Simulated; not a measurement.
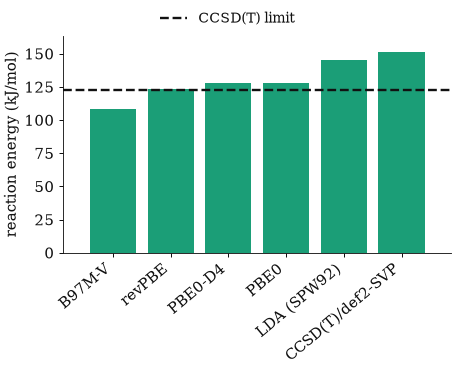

Electronic reaction energy of B₂SnH₅F ([BH2][SnH2][BH]F) + BSiH₅O (OB[SiH3]) → B₂SiH₅F (FBB[SiH3]) + BSnH₅O ([BH2][SnH2][OH]) (SMILES in brackets) at several levels (functionals in def2-TZVPP unless a basis is named), isolated molecules at PBE0-D4 triple-zeta geometries, minima by their frequencies, no zero-point or thermal terms. The line is frozen-core CCSD(T) at the basis limit (MP2 extrapolated from triple and quadruple zeta, plus CCSD(T) less MP2 in a smaller set). No dispersion term is added to revPBE and PBE0. The distance of CCSD(T)/def2-SVP to the limit includes basis error. Core potentials past Kr. The limit lies 6.1 kJ/mol from CCSD(T)/def2-TZVPP, so the line itself is uncertain by a part of that.

Q: What range do the values span, the line included?

A: From 108.4 kJ/mol (B97M-V) to 151.4 kJ/mol (CCSD(T)/def2-SVP).

Q: What do zero-point energy and temperature add?

A: Zero-point change −7.3 kJ/mol; at 298.15 K and 1 bar the CCSD(T) limit plus thermal terms gives an enthalpy of reaction of 116.9 and a free energy of 115.0 kJ/mol (harmonic PBE0-D4 modes, ideal gas).

Known limits of this run: outer-core shells are correlated without core-valence functions, which makes the correlated values less sure; spin-orbit coupling is left out, and with Sn it can shift these values; one conformer of each flexible molecule.
